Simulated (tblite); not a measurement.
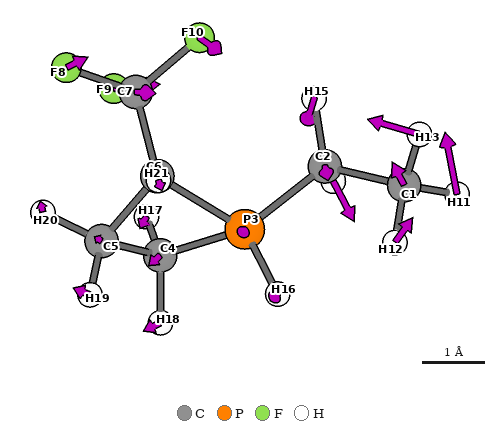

This is a relaxation of C₆H₁₁F₃P (charge +1). The starting structure is drawn; purple arrows show the displacements, at their true length. The two geometries are superimposed by the best rigid fit.

Style: ball-and-stick. Shown at a tilt.

The calculation used GFN2-xTB geometry optimisation, gas phase in tblite. 

What happened in the run?

The atom that moves furthest after the best rigid fit is an H atom (1.08 Å). Largest moves by element: H 1.08 Å, F 0.81 Å, C 0.45 Å, P 0.26 Å. Some distances before and after: C–F 1.401 → 1.319 Å, C–P 1.789 → 1.849 Å, C–F 1.384 → 1.337 Å, C–P 1.787 → 1.828 Å. Bond angles that change, for instance: C–P–H 116.7° → 106.0°, P–C–C 119.1° → 109.7°, P–C–H 109.8° → 118.9°. Among other motions, torsion angles change about C–C by about 45°, C–P by about 40°. Over 137 geometry steps the energy falls by 121.4 kJ/mol.
